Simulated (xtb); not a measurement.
C3H9As: calculation of the molecule and its ions

- system: C3H9As, SMILES C[As](C)C
- method: GFN2-xTB (xtb 6.7.1 later snapshot)

The geometry was optimised with GFN2-xTB.

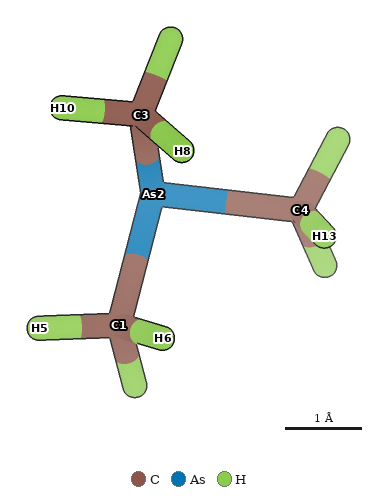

*The input geometry (stick view, seen at a tilt; atoms are numbered from 1 in the order of the input).*

**The input (input.xyz)**
```
13

C     -0.57541     1.43046    -0.71888
As     0.61224    -0.14151    -0.85024
C      1.41372     0.03532     0.94564
C     -0.74544    -1.48724    -0.35572
H      0.00763     2.34917    -0.76749
H     -1.13094     1.41838     0.21770
H     -1.28444     1.43800    -1.54564
H      0.64223     0.17397     1.70162
H      1.98818    -0.85663     1.19213
H      2.08927     0.88919     0.97509
H     -0.27200    -2.45031    -0.16950
H     -1.46204    -1.61584    -1.16584
H     -1.28298    -1.18295     0.54116
```

Command:
```bash
xtb input.xyz --acc 0.1 --gfn 2 --vipea -P 1 | tee xtb.out
```

**Log**
```
* xtb version 6.7.1
   ID    Z sym.   atoms
    1    6 C      1, 3, 4
    2   33 As     2
    3    1 H      5-13

           -------------------------------------------------
          |                Calculation Setup                |
           -------------------------------------------------

          program call               : xtb input.xyz --acc 0.1 --gfn 2 --vipea -P 1
          coordinate file            : input.xyz
          omp threads                :                     1

           -------------------------------------------------
          |                 G F N 2 - x T B                 |
           -------------------------------------------------

      * Hamiltonian:
        H0-scaling (s, p, d)           1.850000    2.230000    2.230000
        zeta-weighting                 0.500000
      * Dispersion:
        s8                             2.700000
        a1                             0.520000
        a2                             5.000000
        s9                             5.000000
      * Repulsion:
        kExp                           1.500000    1.000000
        rExp                           1.000000
      * Coulomb:
        alpha                          2.000000
        third order                    shell-resolved
        anisotropic                    true
        a3                             3.000000
        a5                             4.000000
        cn-shift                       1.200000
        cn-exp                         4.000000
        max-rad                        5.000000

          ...................................................
          :                      SETUP                      :
          :.................................................:
          :  # basis functions                  31          :
          :  # atomic orbitals                  30          :
          :  # shells                           18          :
          :  # electrons                        26          :
          :  max. iterations                   250          :
          :  Hamiltonian                  GFN2-xTB          :
          :  restarted?                      false          :
          :  GBSA solvation                  false          :
          :  PC potential                    false          :
          :  electronic temp.          300.0000000     K    :
          :  accuracy                    0.1000000          :
          :  -> integral cutoff          0.3500000E+02      :
          :  -> integral neglect         0.1000000E-08      :
          :  -> SCF convergence          0.1000000E-06 Eh   :
          :  -> wf. convergence          0.1000000E-04 e    :
          :  Broyden damping             0.4000000          :
          :  net charge                          0          :
          :  unpaired electrons                  0          :
          ...................................................

 iter      E             dE          RMSdq      gap      omega  full diag
   1    -13.4924203 -0.134924E+02  0.399E+00    6.93       0.0  T
   2    -13.5192291 -0.268088E-01  0.319E+00    6.94       1.0  T
   3    -13.5283000 -0.907093E-02  0.140E+00    6.97       1.0  T
   4    -13.5290074 -0.707390E-03  0.303E-01    7.01       1.0  T
   5    -13.5289678  0.396188E-04  0.223E-01    7.01       1.0  T
   6    -13.5290390 -0.712212E-04  0.125E-01    7.02       1.0  T
   7    -13.5291398 -0.100772E-03  0.189E-02    7.02       1.5  T
   8    -13.5291423 -0.251867E-05  0.339E-03    7.02       8.2  T
   9    -13.5291423 -0.440496E-07  0.113E-03    7.02      24.6  T
  10    -13.5291424 -0.960738E-08  0.231E-04    7.02     119.9  T
  11    -13.5291424 -0.376220E-09  0.136E-05    7.02    2037.5  T
  12    -13.5291424  0.826006E-12  0.124E-05    7.02    2245.1  T

   *** convergence criteria satisfied after 12 iterations ***

         #    Occupation            Energy/Eh            Energy/eV
      -------------------------------------------------------------
         1        2.0000           -0.5994648             -16.3123
       ...           ...                  ...                  ...
         7        2.0000           -0.4737709             -12.8920
         8        2.0000           -0.4622053             -12.5772
         9        2.0000           -0.4622049             -12.5772
        10        2.0000           -0.4584276             -12.4745
        11        2.0000           -0.4111851             -11.1889
        12        2.0000           -0.4111846             -11.1889
        13        2.0000           -0.3732657             -10.1571 (HOMO)
        14                         -0.1154198              -3.1407 (LUMO)
        15                         -0.1154193              -3.1407
        16                          0.0338964               0.9224
        17                          0.1156441               3.1468
        18                          0.1340329               3.6472
       ...                                ...                  ...
        30                          0.7973215              21.6962
      -------------------------------------------------------------
                  HL-Gap            0.2578458 Eh            7.0163 eV
             Fermi-level           -0.2443427 Eh           -6.6489 eV

 SCC (total)                   0 d,  0 h,  0 min,  0.005 sec
 SCC setup                      ...        0 min,  0.000 sec (  1.519%)
 Dispersion                     ...        0 min,  0.000 sec (  1.444%)
 classical contributions        ...        0 min,  0.000 sec (  0.196%)
 integral evaluation            ...        0 min,  0.001 sec ( 12.825%)
 iterations                     ...        0 min,  0.003 sec ( 55.612%)
 molecular gradient             ...        0 min,  0.001 sec ( 26.916%)
 printout                       ...        0 min,  0.000 sec (  1.230%)

         :::::::::::::::::::::::::::::::::::::::::::::::::::::
         ::                     SUMMARY                     ::
         :::::::::::::::::::::::::::::::::::::::::::::::::::::
         :: total energy             -13.359416498208 Eh    ::
         :: gradient norm              0.000102519477 Eh/a0 ::
         :: HOMO-LUMO gap              7.016342053758 eV    ::
         ::.................................................::
         :: SCC energy               -13.529129705425 Eh    ::
         :: -> isotropic ES            0.006742927803 Eh    ::
         :: -> anisotropic ES          0.002803287304 Eh    ::
         :: -> anisotropic XC          0.007144203605 Eh    ::
         :: -> dispersion             -0.007083918435 Eh    ::
         :: repulsion energy           0.169713207217 Eh    ::
         :: add. restraining           0.000000000000 Eh    ::
         :: total charge              -0.000000000000 e     ::
         :::::::::::::::::::::::::::::::::::::::::::::::::::::

           -------------------------------------------------
          |        vertical delta SCC IP calculation        |
           -------------------------------------------------

 iter      E             dE          RMSdq      gap      omega  full diag
   1    -13.0019781 -0.130020E+02  0.457E+00    7.02       0.0  T
   2    -13.0393710 -0.373929E-01  0.317E+00    7.10       1.0  T
   3    -13.0342136  0.515735E-02  0.137E+00    7.14       1.0  T
   4    -13.0417171 -0.750342E-02  0.739E-01    7.18       1.0  T
   5    -13.0443063 -0.258921E-02  0.221E-01    7.18       1.0  T
   6    -13.0443052  0.110053E-05  0.541E-02    7.17       1.0  T
   7    -13.0443157 -0.105146E-04  0.176E-02    7.17       1.6  T
   8    -13.0443170 -0.128861E-05  0.297E-03    7.17       9.3  T
   9    -13.0443170 -0.272249E-07  0.776E-04    7.17      35.8  T
  10    -13.0443170 -0.237068E-08  0.236E-04    7.17     117.3  T
  11    -13.0443170 -0.166683E-09  0.108E-04    7.17     257.2  T
  12    -13.0443170 -0.258300E-10  0.117E-05    7.17    2370.7  T
  13    -13.0443170  0.113687E-12  0.696E-06    7.17    3986.5  T
     SCC iter.                  ...        0 min,  0.002 sec
     gradient                   ...        0 min,  0.001 sec
------------------------------------------------------------------------
empirical IP shift (eV):    4.8455
delta SCC IP (eV):    8.3473
------------------------------------------------------------------------
           -------------------------------------------------
          |        vertical delta SCC EA calculation        |
           -------------------------------------------------

 iter      E             dE          RMSdq      gap      omega  full diag
   1    -13.4041388 -0.134041E+02  0.565E+00    0.00       0.0  T
   2    -13.5315962 -0.127457E+00  0.495E+00    0.00       1.0  T
   3    -13.5395063 -0.791011E-02  0.343E+00    0.00       1.0  T
   4    -13.5398728 -0.366412E-03  0.101E+00    0.00       1.0  T
   5    -13.5415403 -0.166758E-02  0.225E-01    0.00       1.0  T
   6    -13.5415611 -0.207322E-04  0.537E-02    0.00       1.0  T
   7    -13.5415707 -0.966955E-05  0.361E-02    0.00       1.0  T
   8    -13.5415711 -0.349690E-06  0.120E-02    0.00       2.3  T
   9    -13.5415715 -0.422893E-06  0.303E-03    0.00       9.1  T
  10    -13.5415715 -0.200355E-07  0.181E-03    0.00      15.3  T
  11    -13.5415715 -0.143232E-07  0.156E-04    0.00     177.4  T
  12    -13.5415715 -0.758504E-10  0.818E-05    0.00     339.1  T
  13    -13.5415715 -0.972555E-11  0.469E-05    0.00     591.9  T
     SCC iter.                  ...        0 min,  0.002 sec
     gradient                   ...        0 min,  0.001 sec
------------------------------------------------------------------------
empirical EA shift (eV):    4.8455
delta SCC EA (eV):   -4.5073
------------------------------------------------------------------------
           -------------------------------------------------
          |                Property Printout                |
           -------------------------------------------------

    * Orbital Energies and Occupations

         #    Occupation            Energy/Eh            Energy/eV
      -------------------------------------------------------------
         1        2.0000           -0.3847761             -10.4703
         2        2.0000           -0.3803769             -10.3506
         3        2.0000           -0.3803764             -10.3506
         4        2.0000           -0.3244519              -8.8288
         5        2.0000           -0.2888548              -7.8601
         6        2.0000           -0.2818422              -7.6693
         7        2.0000           -0.2818415              -7.6693
         8        2.0000           -0.2718861              -7.3984
         9        2.0000           -0.2718855              -7.3984
        10        2.0000           -0.2699261              -7.3451
        11        2.0000           -0.1993086              -5.4235
        12        2.0000           -0.1993076              -5.4234
        13        2.0000           -0.1580701              -4.3013
        14        0.5000            0.0922228               2.5095 (HOMO)
        15        0.5000            0.0922230               2.5095 (LUMO)
        16                          0.2438084               6.6344
        17                          0.3264063               8.8820
        18                          0.3283072               8.9337
        19                          0.3283100               8.9338
        20                          0.3475793               9.4581
        21                          0.3795739              10.3287
        22                          0.3795804              10.3289
        23                          0.4119458              11.2096
        24                          0.4186823              11.3929
        25                          0.4186894              11.3931
       ...                                ...                  ...
        30                          0.9900016              26.9393
      -------------------------------------------------------------
                  HL-Gap            0.0000002 Eh            0.0000 eV
             Fermi-level            0.0296496 Eh            0.8068 eV

     #   Z          covCN         q      C6AA      α(0)
     1   6          3.692    -0.098    22.570     6.798
     2  33          2.760    -0.284   222.980    27.376
     3   6          3.692    -0.098    22.570     6.798
     4   6          3.692    -0.098    22.570     6.798
     5   1          0.925    -0.045     3.967     3.115
     6   1          0.925    -0.051     4.108     3.170
     7   1          0.925    -0.045     3.967     3.115
     8   1          0.925    -0.051     4.108     3.170
     9   1          0.925    -0.045     3.967     3.115
    10   1          0.925    -0.045     3.967     3.115
    11   1          0.925    -0.045     3.967     3.115
    12   1          0.925    -0.045     3.967     3.115
    13   1          0.925    -0.051     4.108     3.170

 Mol. C6AA /au·bohr⁶  :       2208.904211
 Mol. C8AA /au·bohr⁸  :      72322.455274
 Mol. α(0) /au        :         75.967036

Wiberg/Mayer (AO) data.
largest (>0.10) Wiberg bond orders for each atom

 ---------------------------------------------------------------------------
     #   Z sym  total        # sym  WBO       # sym  WBO       # sym  WBO
 ---------------------------------------------------------------------------
     1   6      3.809 --     6      0.977     7      0.973     5      0.973
                             2      0.853
     2  33      2.710 --     4      0.853     3      0.853     1      0.853
     3   6      3.809 --     8      0.977    10      0.973     9      0.973
                             2      0.853
     4   6      3.809 --    13      0.977    11      0.973    12      0.973
                             2      0.853
     5   1      0.997 --     1      0.973
     6   1      0.992 --     1      0.977
     7   1      0.997 --     1      0.973
     8   1      0.992 --     3      0.977
     9   1      0.997 --     3      0.973
    10   1      0.997 --     3      0.973
    11   1      0.997 --     4      0.973
    12   1      0.997 --     4      0.973
    13   1      0.992 --     4      0.977
 ---------------------------------------------------------------------------

Topologies differ in total number of bonds
Writing topology from bond orders to xtbtopo.mol

molecular dipole:
                 x           y           z       tot (Debye)
 q only:       -0.266       0.062       0.370
   full:       -1.431       0.331       1.987       6.280
molecular quadrupole (traceless):
                xx          xy          yy          xz          yz          zz
 q only:        0.010      -0.377      -1.534      -2.265       0.524       1.525
  q+dip:       -0.016       0.635       2.583       3.814      -0.882      -2.567
   full:       -0.019       0.721       2.934       4.331      -1.001      -2.915

           -------------------------------------------------
          | TOTAL ENERGY              -13.371845688943 Eh   |
          | GRADIENT NORM               0.155696351253 Eh/α |
          | HOMO-LUMO GAP               0.000004886101 eV   |
           -------------------------------------------------

------------------------------------------------------------------------
------------------------------------------------------------------------
 total:
 *  cpu-time:     0 d,  0 h,  0 min,  0.020 sec
 * ratio c/w:     1.000 speedup
 SCF:
 *  cpu-time:     0 d,  0 h,  0 min,  0.013 sec
 * ratio c/w:     1.000 speedup
```

**Standard error**
```
normal termination of xtb
```

**Results in brief**

```tsv
quantity	value
outcome	converged
electrons treated	26
total energy	−13.359416 hartree
dispersion energy	−0.007084 hartree
basis functions	31
hardware	1 thread of Arm Neoverse V2, 24 GiB of memory available, shared host
peak memory	0.076 GiB
```

Settings chosen away from the usual ones: method = gfn2-xtb; task = vipea; x = {"accuracy": 0.1}; geo = {"prev": "A"}.
